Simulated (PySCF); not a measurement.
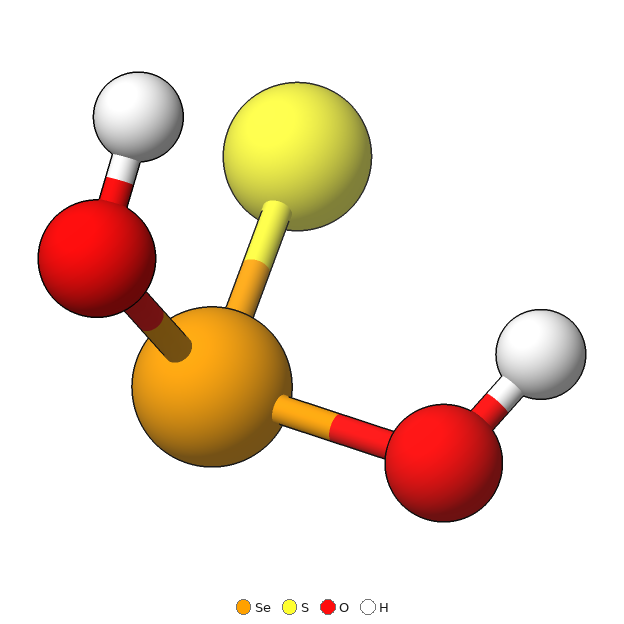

Computed geometry: PBE0/def2-SVP optimisation. Properties computed with RKS-based PBE0, Se def2-SVP, S def2-SVP, O def2-SVP, H def2-SVP; non-relativistic; density fitting (PySCF 2.14.0).

Question: Give the HOMO–LUMO gap at this level.

Answer: 6.20 eV.

Question: What is the dipole moment?

Answer: 0.69 D.

Question: Give the HOMO energy (Kohn–Sham orbital) at this level.

Answer: −7.30 eV.

Question: Estimate the mean static polarisability.

Answer: 43.9 bohr³.

Timing: the PySCF run behind this (6 atoms in its input) took 66 s of wall time on 2 threads of Arm Neoverse V1. The host was shared with other jobs.
